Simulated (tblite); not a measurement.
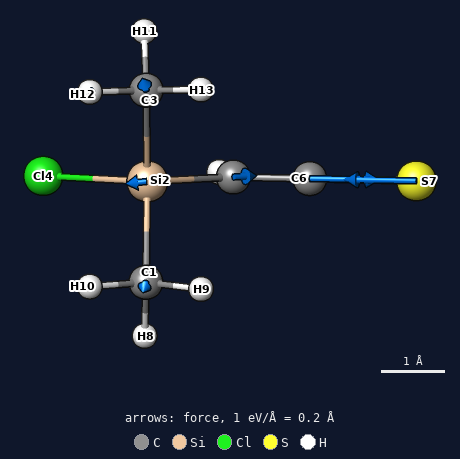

Starting geometry of C4H7ClSSi with the computed forces as blue arrows. The picture is a ball-and-stick view, seen at a tilt.

Level of theory: tblite 0.8.0, GFN2-xTB geometry optimisation, gas phase. 

Is this structure relaxed? If not, where do the atoms go?

It isn't relaxed: the largest force vector, on the S atom, is 6.15 eV/Å. The final displacements follow the starting forces only in part (cosine between the two patterns 0.69). The energy falls by 26.3 kcal/mol in 39 geometry steps. The largest move after the best rigid fit is that of the S atom, 0.22 Å. By element the largest moves are S 0.22 Å, H 0.08 Å, C 0.07 Å, Si 0.05 Å, Cl 0.04 Å. Near-neighbour distances that change, for instance: C–S 1.800 → 1.558 Å, C–Si 1.818 → 1.901 Å, C–Si 1.846 → 1.903 Å, C–H 1.106 → 1.087 Å. Among the angles between lasting bonds that change: C–C–S 179.8° → 174.9°, Cl–Si–C 102.8° → 105.3°, Si–C–H 119.2° → 116.8°. The run took 0.33 s on 1 thread of Arm Neoverse V1 (shared host).
